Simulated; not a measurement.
## Run report: MgB$_{31}$N$_{32}$ (charge +1), geometry relaxation (part 1 of 3)

- system: MgB$_{31}$N$_{32}$ (defect cell, 64 atoms in the cell, total charge +1)
- method: DFT, PBEsol, PAW, plane waves

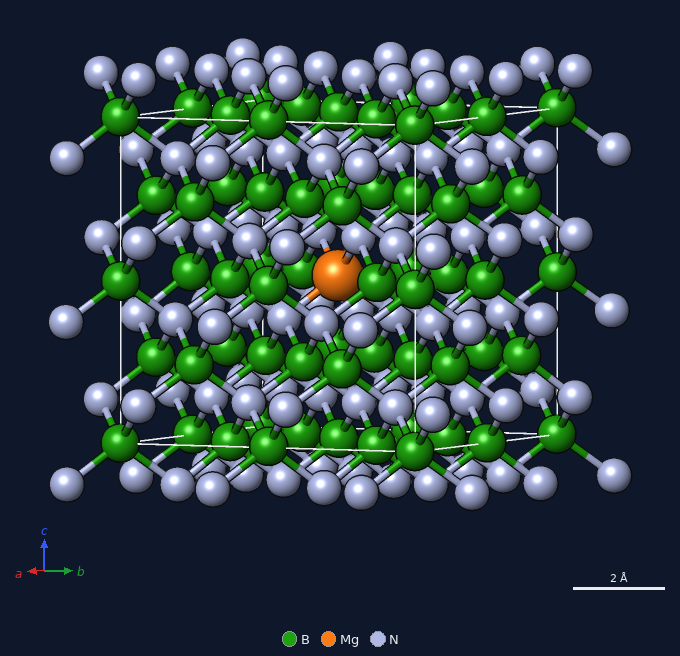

*The input geometry (ball-and-stick view of the cell of the calculation, seen at an oblique angle; bonded neighbours outside the cell are drawn too).*

Near neighbours in the crystal (not all of them lie inside the picture): B has 4 N at 1.47 to 1.63 Å; Mg has 4 N at 1.53 to 1.61 Å; N has 4 B at 1.47 to 1.63 Å; N has 3 B at 1.54 to 1.59 Å and 1 Mg at 1.53 to 1.61 Å.

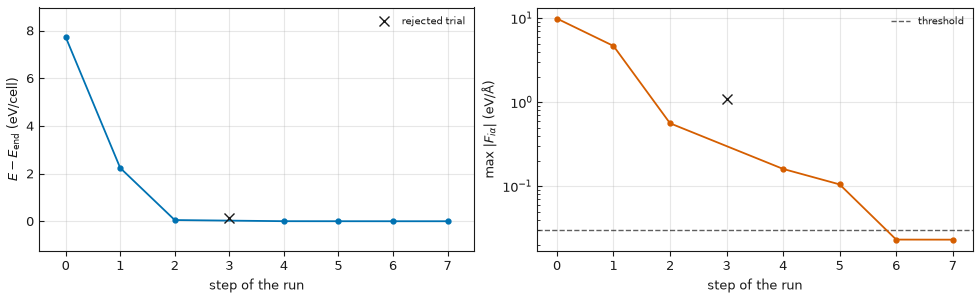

*Progress of the relaxation, step by step (the first geometry is step 0 here and step 1 in the log).*

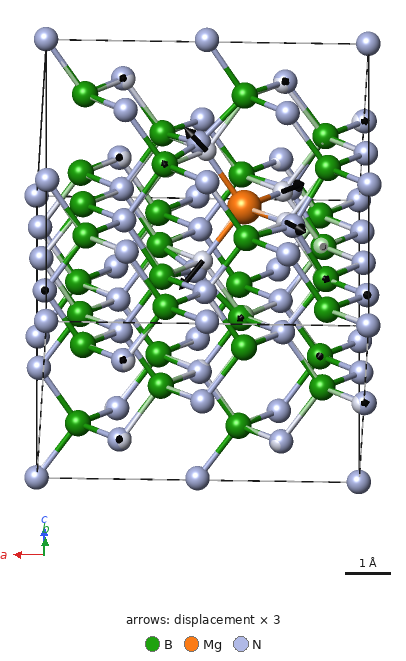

*Start (faint) and end (solid) with the displacements as black arrows, magnified 3 times (ball-and-stick view of the cell of the calculation (origin shifted), seen at an oblique angle).*

The atom that moves furthest is N61 (0.28 Å). Largest moves by element: N 0.28 Å, B 0.06 Å, Mg 0.05 Å. The cell stays as it was. Among the contacts that change: Mg32–N61 1.549 → 1.843 Å, Mg32–N40 1.529 → 1.818 Å, Mg32–N42 1.590 → 1.843 Å, Mg32–N51 1.613 → 1.843 Å. Among the angles that change: N53–B13–N61 110.6° → 99.7°, B11–N51–Mg32 111.2° → 100.3°, B28–N61–Mg32 110.1° → 100.0°. After 7 geometry steps the energy has fallen by 7.732 eV per cell of the calculation. The largest force component goes from 9.9 to 0.023 eV/Å. The line search rejected the trial step at point 3 (counted from 0) and went back. (Atoms are counted from 1 in the order of the input.)

The input and output of the run follow.

Input
```yaml
crystal:
  lattice:
    - [7.211591, 0.000000, 0.000000]
    - [0.000000, 7.211591, 0.000000]
    - [0.000000, 0.000000, 7.211591]
  atoms:
    - { symbol: B, position: [0.997945, 0.997461, 0.001097] }
    - { symbol: B, position: [0.001688, 0.000641, 0.497954] }
    - { symbol: B, position: [0.999225, 0.501960, 0.004173] }
    - { symbol: B, position: [0.996686, 0.500289, 0.497021] }
    - { symbol: B, position: [0.498906, 0.001883, 0.001327] }
    - { symbol: B, position: [0.501922, 0.996871, 0.500115] }
    - { symbol: B, position: [0.503535, 0.500738, 0.002935] }
    - { symbol: B, position: [0.248122, 0.251520, 0.000290] }
    - { symbol: B, position: [0.247486, 0.253105, 0.498766] }
    - { symbol: B, position: [0.253335, 0.748855, 0.000451] }
    - { symbol: B, position: [0.245303, 0.751463, 0.497074] }
    - { symbol: B, position: [0.751092, 0.252516, 0.999467] }
    - { symbol: B, position: [0.748516, 0.248712, 0.498021] }
    - { symbol: B, position: [0.752617, 0.748733, 0.000959] }
    - { symbol: B, position: [0.748612, 0.748603, 0.499634] }
    - { symbol: B, position: [0.245177, 0.997163, 0.255052] }
    - { symbol: B, position: [0.251226, 0.002176, 0.747327] }
    - { symbol: B, position: [0.252022, 0.500367, 0.250425] }
    - { symbol: B, position: [0.248023, 0.502342, 0.748429] }
    - { symbol: B, position: [0.751127, 0.998720, 0.250988] }
    - { symbol: B, position: [0.747367, 0.998940, 0.746731] }
    - { symbol: B, position: [0.747115, 0.500448, 0.249842] }
    - { symbol: B, position: [0.746913, 0.502269, 0.750740] }
    - { symbol: B, position: [0.002302, 0.250923, 0.248005] }
    - { symbol: B, position: [0.999116, 0.251215, 0.746785] }
    - { symbol: B, position: [0.002590, 0.752721, 0.248099] }
    - { symbol: B, position: [0.000888, 0.752501, 0.747490] }
    - { symbol: B, position: [0.495558, 0.249371, 0.249692] }
    - { symbol: B, position: [0.502113, 0.248505, 0.750477] }
    - { symbol: B, position: [0.498640, 0.751018, 0.248426] }
    - { symbol: B, position: [0.498552, 0.748499, 0.753642] }
    - { symbol: Mg, position: [0.504195, 0.498540, 0.501570], spin: 0.4 }
    - { symbol: N, position: [0.126808, 0.121498, 0.123813] }
    - { symbol: N, position: [0.123845, 0.122417, 0.623335] }
    - { symbol: N, position: [0.123081, 0.619640, 0.126035] }
    - { symbol: N, position: [0.129485, 0.628103, 0.624152] }
    - { symbol: N, position: [0.622967, 0.126091, 0.125922] }
    - { symbol: N, position: [0.624631, 0.122492, 0.631483] }
    - { symbol: N, position: [0.624055, 0.627107, 0.121468] }
    - { symbol: N, position: [0.620087, 0.623849, 0.627435], spin: 0.4 }
    - { symbol: N, position: [0.375455, 0.377675, 0.126806] }
    - { symbol: N, position: [0.374480, 0.371499, 0.626531], spin: 0.4 }
    - { symbol: N, position: [0.375909, 0.874795, 0.126807] }
    - { symbol: N, position: [0.375747, 0.877410, 0.623348] }
    - { symbol: N, position: [0.878734, 0.375549, 0.128489] }
    - { symbol: N, position: [0.870825, 0.374915, 0.623218] }
    - { symbol: N, position: [0.881460, 0.875493, 0.126256] }
    - { symbol: N, position: [0.876646, 0.875292, 0.622533] }
    - { symbol: N, position: [0.369155, 0.123460, 0.375667] }
    - { symbol: N, position: [0.376795, 0.125092, 0.873843] }
    - { symbol: N, position: [0.371304, 0.626678, 0.375373], spin: 0.4 }
    - { symbol: N, position: [0.380828, 0.628345, 0.868188] }
    - { symbol: N, position: [0.875762, 0.125095, 0.376600] }
    - { symbol: N, position: [0.870569, 0.130610, 0.870600] }
    - { symbol: N, position: [0.872531, 0.619826, 0.376721] }
    - { symbol: N, position: [0.872855, 0.629072, 0.872628] }
    - { symbol: N, position: [0.124367, 0.379167, 0.373755] }
    - { symbol: N, position: [0.129987, 0.375331, 0.875540] }
    - { symbol: N, position: [0.124842, 0.874250, 0.375680] }
    - { symbol: N, position: [0.126549, 0.878283, 0.877936] }
    - { symbol: N, position: [0.623660, 0.373203, 0.374566], spin: 0.4 }
    - { symbol: N, position: [0.627823, 0.373511, 0.878525] }
    - { symbol: N, position: [0.621806, 0.876572, 0.371458] }
    - { symbol: N, position: [0.625070, 0.871982, 0.877372] }
  symmetry: { detect: false }
kpoints:
  mp_grid: { grid: [1, 1, 1], shift: [0.25, 0.25, 0.25] }
hamiltonian:
  xc: pbesol
total_charge: 1
magnetization:
  spin_polarized: true
scf:
  occupations: { method: fermi_dirac, width: 0.01 }
relax:
  f_tol: 0.03
  max_steps: 80
  escape_saddle: false
  adjacent_minimum: "off"
output:
  forces: true
  eigenvalues: true
  populations: true
  charged_corrections: { epsilon: 7.1 }
```

Launched with:
```bash
dft run in.yaml --threads 8 --pin off --max-ram 17100MiB --runs-dir r --events-out ev --progress --plain
```

The program's output
```
Pseudopotentials: kind: paw
Functional definition: PBEsol
  exchange = pbesol_x
  correlation = pbesol_c
Crystal: 64 atoms, lattice volume = 375.054 Å³
Basis set: ecut = 420 eV, 7249 PW (Γ), exchange–correlation on 100×100×100 points (8 copies of the dense FFT grid, shifted against one another)
Bands: 196, of which v1, the nominal top of the filled ones, is band 131 counted from 1 (130 counted from 0)
Symmetry: 1 space group operations
k-points: 1
Non-local potential: B, projectors of the file, l = 0: 2, l = 1: 2, l = 2: 1
Non-local potential: Mg, projectors of the file, l = 0: 3, l = 1: 2, l = 2: 1
Non-local potential: N, projectors of the file, l = 0: 2, l = 1: 2, l = 2: 1
PAW form: soft (Blöchl's): semilocal exchange-correlation on the pseudo side does not see the compensation charge
PAW frozen core: B, regenerated for the run's functional, and the local potential with it (the file was generated under x = pbe(κ = 0.804, μ = 0.2195149727645171), c = pbe(β = 0.06672455060314922))
PAW frozen core: Mg, regenerated for the run's functional, and the local potential with it (the file was generated under x = pbe(κ = 0.804, μ = 0.2195149727645171), c = pbe(β = 0.06672455060314922))
PAW frozen core: N, regenerated for the run's functional, and the local potential with it (the file was generated under x = pbe(κ = 0.804, μ = 0.2195149727645171), c = pbe(β = 0.06672455060314922))
PAW one-centre angular grid: B, 110 points (default); XC on 64 Gauss nodes
PAW one-centre angular grid: Mg, 110 points (default); XC on 64 Gauss nodes
PAW one-centre angular grid: N, 110 points (default); XC on 64 Gauss nodes
Initial density: superposition of atomic densities (chi_scale 0.1, normalization cell, long waves kept (reshape's long-wave potential 0.25 eV rms))
Starting moments: Σ|m| = 2 μB on 5 of 64 sites
Initial wavefunctions: pseudopotential atomic-orbital guess
Functional: x = pbesol(κ = 0.804, μ = 0.12345679012345678), c = pbesol(β = 0.046)
SCF iter   1: F=—  HF=-18867.025249 eV  |F-HF|=—  |Δ(HF+E_count)|=         —  Δρ=8.20e-2 (↑7.30e-2 ↓8.20e-2)  dr2=8.60e1  dr2_m=6.50e-1  M=0.622 μB ∫|m|=0.780 μB  β_m=0.30  ethr=3.10e-3  ⟨swp⟩=6.0  Hψ=1588  notcnv=0  defer=98
preconditioner: auto → Kerker (q_TF=auto, 2.570 Å⁻¹)  [metal: Δε(μ)=0.012 eV  Ē_g=18.095 eV  σ=0.010 eV  W_gap=0.30  n_scr=92 (ndim 8)  ℏωp=30.6 eV  f_vac=0.000  D(μ)=52.83/eV (n_scr^D=798)]
spin=Collinear: Kerker preconditioning applied to the charge; magnetization (m = ρ↑ − ρ↓) channel mixes plain (no charge-response kernel on spin).
SCF iter   2: F=—  HF=-18852.005944 eV  |F-HF|=—  |Δ(HF+E_count)|=    1.50e1  Δρ=5.40e-2 (↑4.91e-2 ↓5.40e-2)  dr2=4.13e1  dr2_m=3.24e-1  M=1.009 μB ∫|m|=1.106 μB  β_m=0.30  ethr=3.10e-3  ⟨swp⟩=2.0  Hψ=716  notcnv=0  defer=116
SCF iter   3: F=—  HF=-18840.832755 eV  |F-HF|=—  |Δ(HF+E_count)|=    1.12e1  Δρ=2.26e-2 (↑2.20e-2 ↓2.26e-2)  dr2=6.58e0  dr2_m=1.36e-1  M=1.318 μB ∫|m|=1.363 μB  β_m=0.30  ethr=3.10e-3  ⟨swp⟩=4.0  Hψ=566  notcnv=0  defer=116
SCF iter   4: F=—  HF=-18839.235022 eV  |F-HF|=—  |Δ(HF+E_count)|=    1.60e0  Δρ=8.15e-3 (↑7.15e-3 ↓8.15e-3)  dr2=1.35e0  dr2_m=8.98e-2  M=1.918 μB ∫|m|=1.948 μB  β_m=0.30  ethr=2.51e-3  ⟨swp⟩=3.0  Hψ=654  notcnv=0  defer=116
SCF iter   5: F=—  HF=-18839.104530 eV  |F-HF|=—  |Δ(HF+E_count)|=   1.30e-1  Δρ=6.75e-3 (↑5.87e-3 ↓6.75e-3)  dr2=5.79e-1  dr2_m=5.66e-2  M=1.968 μB ∫|m|=2.008 μB  β_m=0.30  ethr=5.16e-4  ⟨swp⟩=2.0  Hψ=294  notcnv=0  defer=116
SCF iter   6: F=—  HF=-18839.047136 eV  |F-HF|=—  |Δ(HF+E_count)|=   5.74e-2  Δρ=4.62e-3 (↑3.37e-3 ↓4.62e-3)  dr2=1.63e-1  dr2_m=3.87e-2  M=1.922 μB ∫|m|=1.977 μB  β_m=0.30  ethr=2.21e-4  ⟨swp⟩=2.0  Hψ=640  notcnv=0  defer=116
SCF iter   7: F=—  HF=-18839.026741 eV  |F-HF|=—  |Δ(HF+E_count)|=   2.04e-2  Δρ=3.27e-3 (↑2.88e-3 ↓3.27e-3)  dr2=4.21e-2  dr2_m=2.79e-2  M=1.974 μB ∫|m|=2.039 μB  β_m=0.30  ethr=6.24e-5  ⟨swp⟩=2.5  Hψ=509  notcnv=0  defer=116
SCF iter   8: F=—  HF=-18839.027184 eV  |F-HF|=—  |Δ(HF+E_count)|=   4.43e-4  Δρ=2.50e-3 (↑2.50e-3 ↓2.47e-3)  dr2=1.43e-2  dr2_m=1.80e-2  M=1.993 μB ∫|m|=2.069 μB  β_m=0.30  ethr=1.61e-5  ⟨swp⟩=2.0  Hψ=405  notcnv=0  defer=116
SCF iter   9: F=—  HF=-18839.031218 eV  |F-HF|=—  |Δ(HF+E_count)|=   4.03e-3  Δρ=1.87e-3 (↑1.87e-3 ↓1.48e-3)  dr2=2.73e-3  dr2_m=9.34e-3  M=1.996 μB ∫|m|=2.081 μB  β_m=0.30  ethr=5.46e-6  ⟨swp⟩=2.0  Hψ=640  notcnv=0  defer=116
Mixer restart at iter 9: flushing history
spin-set hold released at iteration 9 (site moments contracting): the magnetisation degrees of freedom join the quasi-Newton model from the next iteration; the mixer history was flushed
SCF iter  10: F=—  HF=-18839.033510 eV  |F-HF|=—  |Δ(HF+E_count)|=   2.29e-3  Δρ=1.41e-3 (↑1.36e-3 ↓1.41e-3)  dr2=1.77e-3  dr2_m=6.40e-3  M=1.998 μB ∫|m|=2.091 μB  β_m=0.65  ethr=1.04e-6  ⟨swp⟩=1.5  Hψ=408  notcnv=0  defer=116
preconditioner: auto → Resta (q_TF=auto, 2.570 Å⁻¹)  ε∞=4.0  [insulator: Δε(μ)=0.135 eV  Ē_g=17.565 eV  σ=0.010 eV  W_gap=1.00  n_scr=92 (ndim 8)  ℏωp=30.6 eV  f_vac=0.000  D(μ)=0.24/eV (n_scr^D=0)  ε∞_Penn≈4.0]
spin=Collinear: Resta preconditioning applied to the charge; magnetization (m = ρ↑ − ρ↓) channel mixes plain (no charge-response kernel on spin).
SCF iter  11: F=—  HF=-18839.037050 eV  |F-HF|=—  |Δ(HF+E_count)|=   3.54e-3  Δρ=5.10e-4 (↑5.10e-4 ↓3.22e-4)  dr2=1.82e-3  dr2_m=2.58e-4  M=1.999 μB ∫|m|=2.111 μB  β_m=0.64  ethr=6.76e-7  ⟨swp⟩=2.5  Hψ=571  notcnv=0  defer=116
SCF iter  12: F=—  HF=-18839.037066 eV  |F-HF|=—  |Δ(HF+E_count)|=   1.64e-5  Δρ=1.17e-4 (↑7.78e-5 ↓1.17e-4)  dr2=1.03e-4  dr2_m=1.94e-5  M=1.999 μB ∫|m|=2.122 μB  β_m=0.74  ethr=6.76e-7  ⟨swp⟩=2.0  Hψ=484  notcnv=0  defer=116
SCF iter  13: F=—  HF=-18839.037057 eV  |F-HF|=—  |Δ(HF+E_count)|=   9.20e-6  Δρ=2.91e-5 (↑2.36e-5 ↓2.91e-5)  dr2=7.28e-6  dr2_m=7.97e-7  M=1.999 μB ∫|m|=2.123 μB  β_m=0.74  ethr=8.59e-9  ⟨swp⟩=15.5  Hψ=2695  notcnv=0
SCF iter  14: F=-18839.037056 eV  HF=-18839.037056 eV  |F-HF|=2.94e-7  |Δ(HF+E_count)|=   8.74e-7  Δρ=1.24e-5 (↑7.04e-6 ↓1.24e-5)  dr2=6.80e-7  dr2_m=1.50e-7  M=1.999 μB ∫|m|=2.124 μB  ethr=2.78e-9  ⟨swp⟩=5.0  Hψ=1232  notcnv=0
SCF 1 converged in 14 iterations: F = -18839.037056 eV  dr2 = 6.80e-7
  greatest PAW one-centre occupation: 1.006 electrons in one spin orbital (limit 2), on the Mg atom at site 31 (counted from 0), in its partial waves of l = 1
relax step   1: F+E_penalty+E_count = -18839.03705564 eV  Δ(F+E_penalty+E_count) = +0.000e0 eV  max|allowed force component| = 9.907e0 eV/Å  Δτ_max = 0.0000 Å  (14 SCF iters, dr2 threshold 2.25e-5 eV, accepted)
Initial density: handed on by an earlier stage of this run
Starting moments: Σ|m| = 2 μB on 5 of 64 sites; this step starts from the density that it was given
Initial wavefunctions: those handed on with the density
iter 1 solved again at ethr=4.31e-4 eV; its pass at ethr=3.10e-3 eV (dr2=1.13e0 eV) is discarded
```

Timing: a run of the calculation behind this (64 atoms in its input, 2 SCF iterations) needed 4.7 s (wall time) on one NVIDIA GB200 GPU, with 8 threads of Arm Neoverse V2. The host was shared with other jobs. The program was a development build.
